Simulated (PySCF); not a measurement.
**C$_{3}$H$_{13}$GeNO: NMR shielding calculation**

The run: NMR shielding calculation of C$_{3}$H$_{13}$GeNO, SMILES [OH][GeH3].CN(C)C. Method and program: GIAO PBE0/pcSseg-1 NMR shielding, non-relativistic, gas phase (PySCF 2.14.0).

The geometry comes from this level: GFN2-xTB, proton held. Figures and captions count atoms from 1; the log counts them from 0 in places.

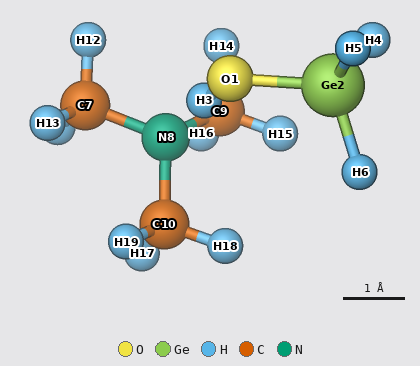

*The input geometry (ball-and-stick view, seen at a tilt; atoms are numbered from 1 in the order of the input). Sticks mark near contacts.*

Bond lengths as drawn: C–H 1.09 to 1.10 Å, C–N 1.45 Å, Ge–H 1.49 to 1.51 Å, Ge–O 1.71 Å and H–O 0.99 Å.

The input
```
{"job": {"kind": "nmr", "xc": "PBE0", "basis": "pcSseg-1", "pop": false, "iso": false}, "charge": 0, "multiplicity": 1, "parts": [{"atoms": "0-5", "charge": 0, "multiplicity": 1}, {"atoms": "6-18", "charge": 0, "multiplicity": 1}]}
O      0.156110     0.003270     1.599040
Ge    -0.080860     0.045040    -0.098810
H      1.037310     0.295350     1.949390
H      0.908070    -0.855810    -0.795620
H     -1.478590    -0.433670    -0.295870
H      0.093480     1.449540    -0.621740
C      2.782710     0.295080     3.792390
N      2.538170     0.781340     2.447320
C      3.465600     0.195820     1.496520
C      2.579690     2.231090     2.395830
H      3.778740     0.575860     4.161130
H      2.699320    -0.789940     3.801020
H      2.032010     0.708340     4.463300
H      3.372840    -0.888550     1.528540
H      3.212120     0.538640     0.493240
H      4.508160     0.467790     1.709350
H      3.565010     2.628610     2.675080
H      2.344110     2.559810     1.384520
H      1.833690     2.634730     3.077890
```

The first line tells a small driver script what to run in PySCF; the rest is the geometry in Å.

Hardware: 1 CPU thread, shared host.

Launch command:
```bash
OMP_NUM_THREADS=1 python <driver script> task.json out
```

Output
```
coarse grid: 65392 points
cycle   1  E = -2328.1450129401  dE = -2.717e-01  |g| = 1.166e+00  |ddm| = 3.646e+00
cycle   2  E = -2327.7855198025  dE =  3.595e-01  |g| = 1.757e+00  |ddm| = 2.069e+00
cycle   3  E = -2328.2928121548  dE = -5.073e-01  |g| = 2.892e-01  |ddm| = 1.678e+00
cycle   4  E = -2328.3071613216  dE = -1.435e-02  |g| = 7.841e-02  |ddm| = 2.229e-01
cycle   5  E = -2328.3078083523  dE = -6.470e-04  |g| = 1.377e-02  |ddm| = 5.532e-02
cycle   6  E = -2328.3078372918  dE = -2.894e-05  |g| = 6.256e-03  |ddm| = 1.530e-02
cycle   7  E = -2328.3078447445  dE = -7.453e-06  |g| = 1.021e-03  |ddm| = 4.459e-03
final grid: 138704 points
cycle   8  E = -2328.3079852227  dE = -3.345e-08  |g| = 1.295e-03  |ddm| = 2.763e-03
cycle   9  E = -2328.3079849064  dE =  3.164e-07  |g| = 1.847e-03  |ddm| = 2.235e-03
cycle  10  E = -2328.3079855281  dE = -6.218e-07  |g| = 1.270e-04  |ddm| = 1.320e-03
cycle  11  E = -2328.3079855307  dE = -2.578e-09  |g| = 3.015e-05  |ddm| = 1.017e-04
cycle  12  E = -2328.3079855308  dE = -1.032e-10  |g| = 7.450e-06  |ddm| = 2.279e-05
```

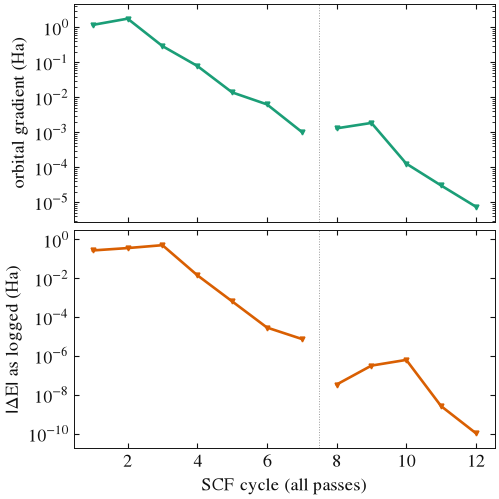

*Convergence of the self-consistent field: orbital gradient and size of the energy change against the SCF cycle. The dotted line marks the change from a coarse to the final integration grid.*

The first 7 cycles use a coarse grid, the final grid takes over at cycle 8, and the field converges after 12 cycles in all.

```
converged SCF energy = -2328.3079855308

GIAO shielding tensors (ppm)
atom      isotropic    diamagn.    paramagn.     s11        s22        s33       span
  0 O      350.655     400.824     -50.169    278.441    351.504    422.019    143.578
  1 Ge    1418.827    2759.734   -1340.907   1290.928   1301.244   1664.308    373.380
  2 H       23.625      32.263      -8.638      6.310     11.245     53.319     47.010
  3 H       26.809      32.341      -5.532     20.064     23.330     37.033     16.969
  4 H       27.101      30.918      -3.817     20.187     22.269     38.846     18.659
  5 H       26.800      32.020      -5.220     20.035     23.201     37.165     17.130
  6 C      140.029     242.640    -102.611    115.951    117.804    186.332     70.381
  7 N      224.733     326.097    -101.364    203.813    234.072    236.315     32.502
  8 C      139.130     249.092    -109.961    115.491    118.322    183.578     68.087
  9 C      139.758     246.335    -106.578    115.668    118.260    185.345     69.677
 10 H       29.900      25.603       4.297     26.680     26.995     36.025      9.345
 11 H       29.301      29.282       0.019     24.969     27.171     35.762     10.792
 12 H       29.297      28.851       0.446     25.103     26.868     35.920     10.818
 13 H       29.246      32.901      -3.655     25.486     27.107     35.145      9.659
 14 H       29.231      33.575      -4.344     24.509     28.561     34.623     10.113
 15 H       29.820      29.630       0.190     26.507     27.271     35.682      9.176
 16 H       29.871      28.075       1.796     26.625     27.120     35.867      9.242
 17 H       29.241      32.097      -2.857     24.499     28.253     34.971     10.472
 18 H       29.273      31.016      -1.742     25.487     26.688     35.646     10.159
```

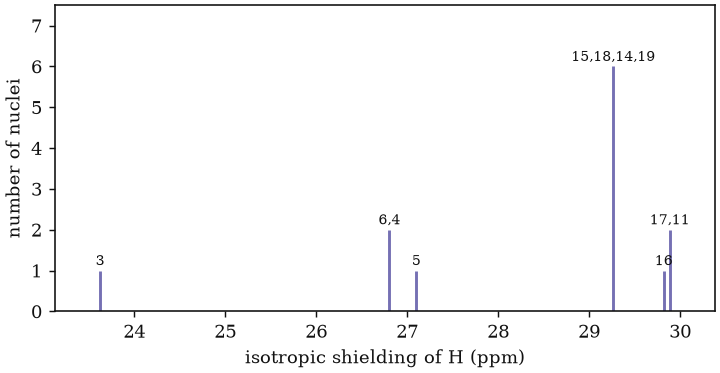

*Isotropic shieldings of the hydrogen nuclei in this fixed geometry, labelled by atom number; shielding grows to the right, so chemical shift grows to the left.*

The least shielded is H3 (23.6 ppm), the most shielded H11 (29.9 ppm).

Summary

| quantity | value |
| --- | --- |
| outcome | converged |
| total energy | −2328.307986 hartree |
| HOMO | −7.01 eV |
| LUMO | 0.77 eV |
| dipole moment | 3.46 D |
| isotropic shielding, O | 350.7 ppm |
| isotropic shielding, Ge | 1418.8 ppm |
| isotropic shielding, H | 23.6 to 29.9 ppm |
| isotropic shielding, C | 139.1 to 140.0 ppm |
| isotropic shielding, N | 224.7 ppm |
| wall time | 49 s |
| peak memory | 1 GiB |

Notes

Spin–orbit coupling is left out, which matters for the heavy atoms.

Hardware used: one thread of Arm Neoverse N1. The machine was shared with other jobs.
